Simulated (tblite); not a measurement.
## Geometry relaxation, with input and output: C6H14OSi (part 1 of 2)

C6H14OSi, SMILES C=C(O[SiH3])C(C)(C)C, computed with GFN2-xTB geometry optimisation, gas phase (tblite 0.8.0).

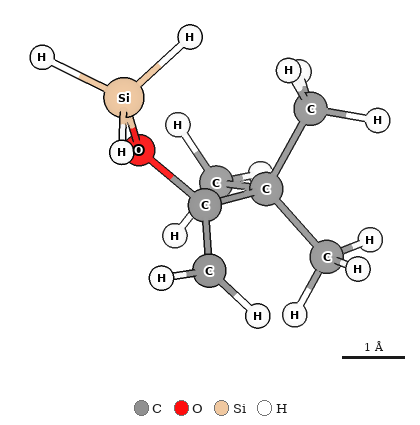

The starting structure (ball-and-stick view, seen at a tilt). Bond lengths as drawn: C–C 1.33 to 1.52 Å, C–H 1.08 to 1.13 Å, C–O 1.40 Å, H–Si 1.46 to 1.48 Å and O–Si 1.72 Å.

Input file
```
{"job": {"kind": "relax", "xc": "GFN2-xTB", "basis": "xTB"}, "charge": 0, "multiplicity": 1}
C      0.684800    -1.853500     0.044800
C      0.410000    -0.578000     0.319900
O      1.313400     0.152200     1.106600
Si     2.942900     0.410300     0.609000
C     -0.833200     0.098100    -0.156300
C     -0.559400     1.285400    -1.031300
C     -1.512600     0.618300     1.098500
C     -1.754900    -0.836900    -0.848900
H      1.606100    -2.268300     0.444300
H      0.024600    -2.476800    -0.543300
H      2.913800     1.333400    -0.528200
H      3.668200     0.994700     1.762600
H      3.626000    -0.837400     0.256000
H      0.524400     1.543100    -1.143700
H     -1.064600     1.141100    -2.007300
H     -1.044300     2.166400    -0.545900
H     -0.861200     1.441300     1.518500
H     -1.611400    -0.176600     1.856100
H     -2.457400     1.075200     0.778500
H     -2.133100    -1.616500    -0.128800
H     -2.653300    -0.253000    -1.174000
H     -1.239400    -1.343100    -1.687800
```

The first line tells a small driver script what to run in tblite; the rest is the geometry in Å.

Run as:
```bash
OMP_NUM_THREADS=1 python <driver script> task.json out
```

Output
```
step      E/eV     max force
  0    -701.97522    1.947
  1    -702.24384    1.179
  2    -702.33417    0.771
  3    -702.38109    0.665
  4    -702.43906    0.493
  5    -702.46899    0.396
  6    -702.48982    0.393
  7    -702.51573    0.338
  8    -702.53029    0.237
  9    -702.54174    0.225
 10    -702.55250    0.234
 11    -702.56507    0.280
 12    -702.57785    0.256
 13    -702.58922    0.216
 14    -702.59854    0.196
 15    -702.60692    0.220
 16    -702.61329    0.173
 17    -702.61647    0.104
 18    -702.61829    0.087
 19    -702.62022    0.118
 20    -702.62291    0.160
 21    -702.62660    0.154
 22    -702.63103    0.158
 23    -702.63541    0.182
 24    -702.63879    0.153
 25    -702.64111    0.105
 26    -702.64276    0.090
 27    -702.64423    0.088
 28    -702.64602    0.101
 29    -702.64829    0.099
 30    -702.65083    0.098
 31    -702.65336    0.102
 32    -702.65577    0.094
 33    -702.65812    0.116
 34    -702.66040    0.122
 35    -702.66260    0.115
 36    -702.66497    0.103
 37    -702.66788    0.127
 38    -702.67133    0.134
 39    -702.67495    0.141
 40    -702.67848    0.127
 41    -702.68204    0.121
 42    -702.68579    0.118
 43    -702.68982    0.118
 44    -702.69187    0.252
 45    -702.69596    0.296
 46    -702.70061    0.192
 47    -702.70618    0.106
 48    -702.70972    0.121
 49    -702.71326    0.141
 50    -702.71687    0.172
 51    -702.72028    0.186
 52    -702.72428    0.135
 53    -702.72934    0.110
 54    -702.73365    0.111
 55    -702.73681    0.115
 56    -702.74021    0.096
 57    -702.74312    0.101
 58    -702.74600    0.129
 59    -702.74874    0.105
 60    -702.75104    0.129
 61    -702.75305    0.122
 62    -702.75483    0.093
 63    -702.75696    0.069
 64    -702.75799    0.069
 65    -702.75962    0.092
 66    -702.76081    0.105
 67    -702.76204    0.079
 68    -702.76301    0.064
 69    -702.76386    0.061
 70    -702.76464    0.065
 71    -702.76541    0.069
 72    -702.76609    0.050
 73    -702.76655    0.044
 74    -702.76684    0.032
 75    -702.76704    0.033
 76    -702.76722    0.028
 77    -702.76740    0.028
 78    -702.76760    0.030
 79    -702.76780    0.028
 80    -702.76798    0.032
 81    -702.76812    0.027
 82    -702.76827    0.021
 83    -702.76844    0.024
 84    -702.76860    0.028
 85    -702.76875    0.032
 86    -702.76889    0.029
 87    -702.76906    0.027
 88    -702.76923    0.027
 89    -702.76941    0.030
 90    -702.76958    0.029
 91    -702.76975    0.032
 92    -702.76995    0.029
 93    -702.77014    0.031
 94    -702.77033    0.030
 95    -702.77052    0.029
 96    -702.77071    0.029
 97    -702.77086    0.025
 98    -702.77097    0.020
 99    -702.77106    0.025
100    -702.77120    0.030
101    -702.77139    0.030
102    -702.77157    0.025
103    -702.77169    0.021
104    -702.77177    0.021
105    -702.77186    0.024
106    -702.77200    0.030
107    -702.77218    0.027
108    -702.77234    0.024
109    -702.77246    0.024
110    -702.77259    0.033
111    -702.77279    0.035
112    -702.77309    0.040
113    -702.77343    0.042
114    -702.77367    0.038
115    -702.77388    0.041
116    -702.77410    0.046
117    -702.77440    0.039
118    -702.77489    0.049
119    -702.77514    0.054
120    -702.77567    0.060
121    -702.77631    0.059
122    -702.77669    0.077
123    -702.77756    0.064
124    -702.77804    0.043
125    -702.77869    0.039
126    -702.77897    0.041
127    -702.77939    0.038
128    -702.77964    0.041
129    -702.77990    0.037
130    -702.78019    0.036
131    -702.78049    0.046
132    -702.78082    0.037
133    -702.78117    0.039
134    -702.78160    0.045
135    -702.78211    0.058
136    -702.78283    0.062
137    -702.78341    0.074
138    -702.78441    0.068
139    -702.78515    0.056
140    -702.78593    0.051
141    -702.78622    0.039
142    -702.78687    0.055
143    -702.78732    0.056
144    -702.78810    0.080
145    -702.78939    0.106
146    -702.79093    0.084
147    -702.79253    0.076
148    -702.79493    0.080
149    -702.79630    0.157
150    -702.79858    0.123
151    -702.79990    0.111
152    -702.80119    0.112
153    -702.80215    0.100
154    -702.80318    0.074
155    -702.80434    0.050
156    -702.80470    0.056
157    -702.80525    0.044
158    -702.80557    0.033
159    -702.80584    0.036
160    -702.80607    0.035
161    -702.80626    0.030
162    -702.80645    0.031
163    -702.80663    0.027
164    -702.80678    0.023
165    -702.80688    0.024
166    -702.80697    0.024
167    -702.80708    0.025
168    -702.80723    0.030
169    -702.80741    0.039
170    -702.80758    0.035
171    -702.80772    0.020
172    -702.80780    0.016
173    -702.80785    0.013
174    -702.80790    0.015
175    -702.80796    0.015
176    -702.80802    0.014
177    -702.80808    0.014
178    -702.80812    0.015
179    -702.80815    0.015
180    -702.80820    0.015
181    -702.80827    0.017
182    -702.80835    0.017
183    -702.80844    0.017
184    -702.80852    0.020
185    -702.80860    0.018
186    -702.80866    0.015
187    -702.80870    0.011
188    -702.80872    0.010
189    -702.80873    0.012
190    -702.80875    0.010
```

Trajectory as extended XYZ (Å, eV, eV/Å), 10 of the 191 frames kept, from step=0 to step=190
```
22
Properties=species:S:1:pos:R:3:forces:R:3 step=0 energy=-701.97522
C     0.6848   -1.8535    0.0448    0.2290   0.2610   0.2660
C     0.4100   -0.5780    0.3199    1.4220  -0.8320   0.1380
O     1.3134    0.1522    1.1066    1.0400  -0.0230  -1.3770
Si    2.9429    0.4103    0.6090   -1.3140  -0.0490   0.8690
C    -0.8332    0.0981   -0.1563    0.5550   0.2600   1.2330
C    -0.5594    1.2854   -1.0313    0.1680   1.7360  -0.7280
C    -1.5126    0.6183    1.0985    0.3720   1.0460   0.8270
C    -1.7549   -0.8369   -0.8489   -1.4620  -1.2720  -0.1900
H     1.6061   -2.2683    0.4443   -0.3830  -0.1220  -0.2410
H     0.0246   -2.4768   -0.5433    0.4010   0.0980   0.3330
H     2.9138    1.3334   -0.5282    0.0050  -0.0690   0.0080
H     3.6682    0.9947    1.7626   -0.5440  -0.1550  -0.2470
H     3.6260   -0.8374    0.2560   -0.1340   0.0410  -0.0670
H     0.5244    1.5431   -1.1437   -0.9940  -0.4000  -0.1020
H    -1.0646    1.1411   -2.0073    0.7290   0.2420   0.3650
H    -1.0443    2.1664   -0.5459    0.4610  -0.3610  -0.6520
H    -0.8612    1.4413    1.5185   -0.7290  -0.9180  -0.1310
H    -1.6114   -0.1766    1.8561   -0.2860   0.5020  -0.3470
H    -2.4574    1.0752    0.7785    0.0240  -0.3190   0.5990
H    -2.1331   -1.6165   -0.1288    0.3700   0.5920  -0.7660
H    -2.6533   -0.2530   -1.1740    0.7450  -0.6760  -0.0610
H    -1.2394   -1.3431   -1.6878   -0.6770   0.4190   0.2710
22
Properties=species:S:1:pos:R:3:forces:R:3 step=21 energy=-702.62660
C     0.6957   -1.8878    0.0579   -0.0150  -0.0870   0.0240
C     0.4307   -0.6074    0.2483    0.0350   0.0760  -0.0800
O     1.3441    0.2033    0.8435    0.0800   0.0460   0.0260
Si    2.9207    0.4523    0.5731    0.1350   0.0580  -0.0450
C    -0.8490    0.1159   -0.1234   -0.0310   0.0230  -0.0410
C    -0.5117    1.3037   -1.0494    0.0080   0.0060  -0.0400
C    -1.4906    0.6255    1.1718   -0.0430   0.0040   0.0250
C    -1.8214   -0.8282   -0.8302   -0.0040   0.0080  -0.0070
H     1.6427   -2.2876    0.3687    0.0420  -0.0680   0.0030
H    -0.0002   -2.5687   -0.3825   -0.0540  -0.0640  -0.0270
H     3.0877    1.3770   -0.5640   -0.0220  -0.0650   0.1210
H     3.3084    1.0226    1.8567   -0.0070  -0.0090  -0.0680
H     3.6517   -0.7766    0.2319   -0.0340   0.1010   0.0720
H     0.5612    1.4648   -1.1022    0.0030   0.0470   0.0360
H    -0.8658    1.1126   -2.0593   -0.0040   0.0060  -0.0090
H    -0.9705    2.2238   -0.6920   -0.0170  -0.0670  -0.0270
H    -0.8563    1.3658    1.6523    0.0380  -0.0460   0.0100
H    -1.6524   -0.2008    1.8583    0.0370  -0.0420   0.0810
H    -2.4556    1.0753    0.9582   -0.0510   0.0830  -0.0390
H    -2.1182   -1.6361   -0.1635   -0.0410   0.0430  -0.0750
H    -2.7103   -0.2799   -1.1388    0.0170  -0.0350   0.0540
H    -1.3514   -1.2501   -1.7162   -0.0740  -0.0190   0.0080
22
Properties=species:S:1:pos:R:3:forces:R:3 step=42 energy=-702.68579
C     0.6470   -1.9653    0.0323   -0.0240   0.0500  -0.0210
C     0.4509   -0.6584    0.1415    0.0680  -0.0350   0.0170
O     1.4006    0.1502    0.6731   -0.0180  -0.0040   0.0050
Si    2.9752    0.4955    0.6047   -0.0750   0.0110   0.0520
C    -0.8363    0.0972   -0.1667    0.0440  -0.0070   0.1060
C    -0.5473    1.2896   -1.0900    0.0290  -0.0190  -0.0030
C    -1.3829    0.5966    1.1760   -0.0200   0.0160   0.1150
C    -1.8931   -0.7847   -0.8199   -0.0040  -0.0090   0.0060
H     1.5834   -2.4111    0.3270   -0.0390   0.0810  -0.0370
H    -0.1077   -2.6318   -0.3352    0.0000   0.0220  -0.0370
H     3.1997    1.4249   -0.5012    0.0220   0.0190  -0.1030
H     3.1337    1.1564    1.8941    0.0360  -0.0370   0.0100
H     3.8542   -0.6616    0.4294   -0.0530  -0.0150   0.0230
H     0.4542    1.6776   -0.9231   -0.0540   0.0630   0.0260
H    -0.6338    0.9810   -2.1293    0.0920   0.0320  -0.0280
H    -1.2662    2.0872   -0.9086    0.0460  -0.0350  -0.0410
H    -0.6505    1.2147    1.6847    0.0540   0.0860  -0.0150
H    -1.6176   -0.2448    1.8225    0.0000  -0.0710   0.0320
H    -2.2925    1.1736    1.0276    0.0010   0.0340  -0.0240
H    -2.1791   -1.5938   -0.1565   -0.0340  -0.0930  -0.0220
H    -2.7742   -0.1838   -1.0253   -0.0700   0.0120  -0.0270
H    -1.5281   -1.1898   -1.7580    0.0000  -0.1020  -0.0340
22
Properties=species:S:1:pos:R:3:forces:R:3 step=63 energy=-702.75696
C     0.6697   -1.9287   -0.0809    0.0200   0.0210  -0.0380
C     0.4366   -0.6456    0.1463    0.0020   0.0170  -0.0050
O     1.3585    0.1540    0.7387    0.0130  -0.0240   0.0470
Si    2.9387    0.4645    0.6141   -0.0030  -0.0250  -0.0200
C    -0.8570    0.1015   -0.1350   -0.0320  -0.0330   0.0380
C    -0.5444    1.2740   -1.0725   -0.0140  -0.0240   0.0090
C    -1.3605    0.6421    1.2093   -0.0150   0.0230   0.0190
C    -1.9114   -0.7976   -0.7769   -0.0080  -0.0210  -0.0190
H     1.6211   -2.3621    0.1709    0.0180  -0.0070  -0.0020
H    -0.0595   -2.5795   -0.5204    0.0030   0.0080   0.0190
H     3.1647    1.3023   -0.5680    0.0290  -0.0330  -0.0060
H     3.1539    1.1875    1.8609   -0.0060  -0.0190  -0.0150
H     3.7462   -0.7528    0.5111    0.0230   0.0420   0.0020
H     0.2455    1.8876   -0.6463   -0.0050   0.0220  -0.0630
H    -0.2231    0.9018   -2.0444    0.0170   0.0450   0.0290
H    -1.4295    1.8931   -1.2096    0.0260  -0.0300  -0.0080
H    -0.5977    1.2761    1.6540   -0.0170   0.0020   0.0420
H    -1.5705   -0.1779    1.8937   -0.0100   0.0140  -0.0210
H    -2.2647    1.2311    1.0790   -0.0370  -0.0210  -0.0460
H    -2.2032   -1.5991   -0.1022   -0.0060   0.0280   0.0000
H    -2.7963   -0.2163   -1.0283    0.0150   0.0160   0.0650
H    -1.5276   -1.2365   -1.6942   -0.0110  -0.0010  -0.0280
```

Cost: the GFN2-xTB geometry optimisation behind this (22 atoms in its input) took 2.6 s of wall time on one thread of Arm Neoverse N1, with a peak memory of 0.18 GiB. The host was shared with other jobs.
